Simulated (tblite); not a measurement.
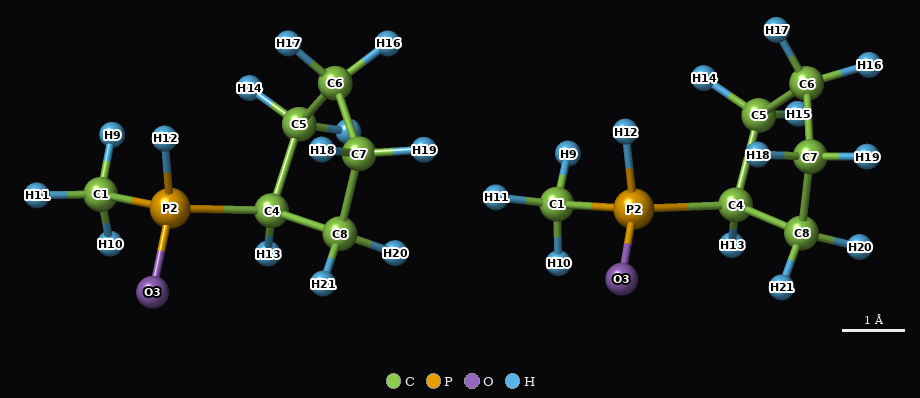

Two geometries of C6H13OP, drawn at one scale. One is the start of a relaxation, the other its converged end. The picture is a ball-and-stick view, seen at a tilt.

The calculation used GFN2-xTB geometry optimisation, gas phase in tblite 0.8.0. 

Which one is relaxed?

Answer. The right one is the relaxed one. The largest move after the best rigid fit is that of H17, 0.51 Å. Largest moves by element: H 0.51 Å, O 0.36 Å, C 0.19 Å, P 0.09 Å. Some distances before and after: P2–O3 1.501 → 1.464 Å, P2–H12 1.419 → 1.396 Å, P2–C4 1.827 → 1.843 Å, C5–C6 1.526 → 1.541 Å. Bond angles that change, for instance: C1–P2–H12 109.6° → 102.4°, O3–P2–C4 108.8° → 115.3°, C1–P2–O3 107.2° → 113.3°. After 99 geometry steps the energy has fallen by 0.277 eV. The run took 0.61 s on 1 thread of Arm Neoverse V2, with other jobs on the host.
